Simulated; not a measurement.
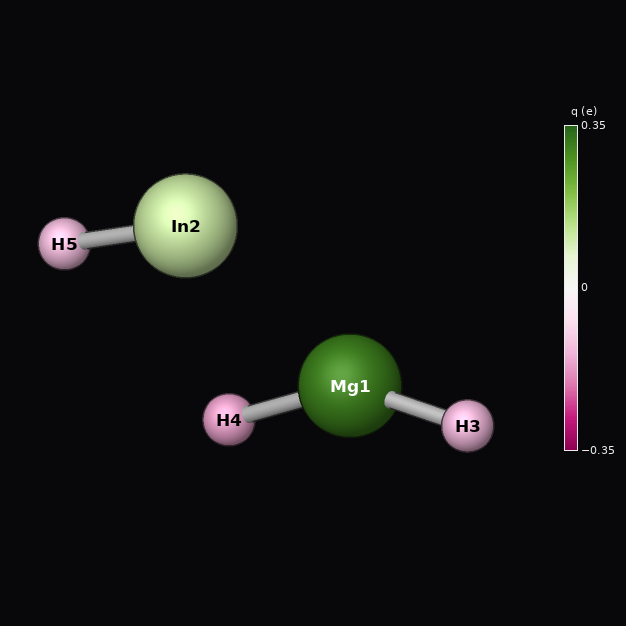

Atoms are coloured by their Mulliken charges. Computed geometry: PBE0-D4/def2-TZVP optimisation. No frequency run is at hand to confirm it as a minimum. Method: RKS PBE0-D4/def2-TZVP, core potentials on In.

List the Mulliken charges.

```csv
atom,value (e)
Mg1,0.31
In2,0.11
H3,−0.13
H4,−0.16
H5,−0.13
```

Mulliken values depend strongly on the basis set and can even reverse the polarity of a bond.

Cost: the PBE0-D4/def2-TZVP run behind this (5 atoms in its input) took 17 s of wall time on 2 threads of Intel Xeon 6975P-C. The host was shared with other jobs. The program was a development build.
